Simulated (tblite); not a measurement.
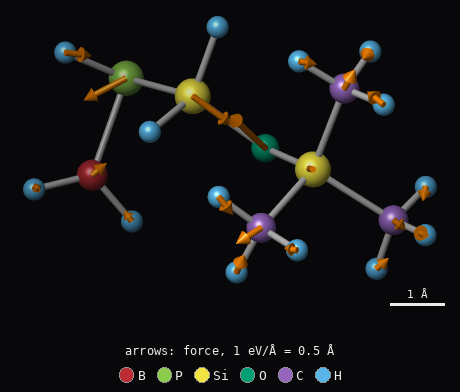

Starting geometry of C3H14BOPSi2 with the computed forces as orange arrows. The picture is a ball-and-stick view, seen at a tilt.

The calculation used GFN2-xTB geometry optimisation, gas phase (tblite 0.8.0). 

What follows when this structure is relaxed?

Answer. It isn't relaxed: the largest force vector, on the O atom, is 3.18 eV/Å. The final displacements have little in common with the starting forces (cosine between the two patterns 0.20). Over 176 geometry steps the energy falls by 1.062 eV. An H atom moves most after the best rigid fit: 1.87 Å. Largest moves by element: H 1.87 Å, O 1.82 Å, C 1.32 Å, P 1.17 Å, B 0.91 Å, Si 0.61 Å. Near-neighbour distances that change, for instance: Si–Si 2.816 → 3.165 Å, O–Si 1.741 → 1.609 Å, B–P 1.931 → 1.827 Å, O–Si 1.739 → 1.647 Å. Among the angles between lasting bonds that change: Si–O–Si 108.1° → 152.9°, B–P–Si 93.8° → 106.7°, B–P–H 93.9° → 103.6°. Among other motions, groups turn about O–Si by about 155°, O–Si by about 145°.

Cost: the GFN2-xTB geometry optimisation behind this (22 atoms in its input) needed 2.1 s on one thread of Arm Neoverse V1, with a peak memory of 0.18 GiB. The host was shared with other jobs.
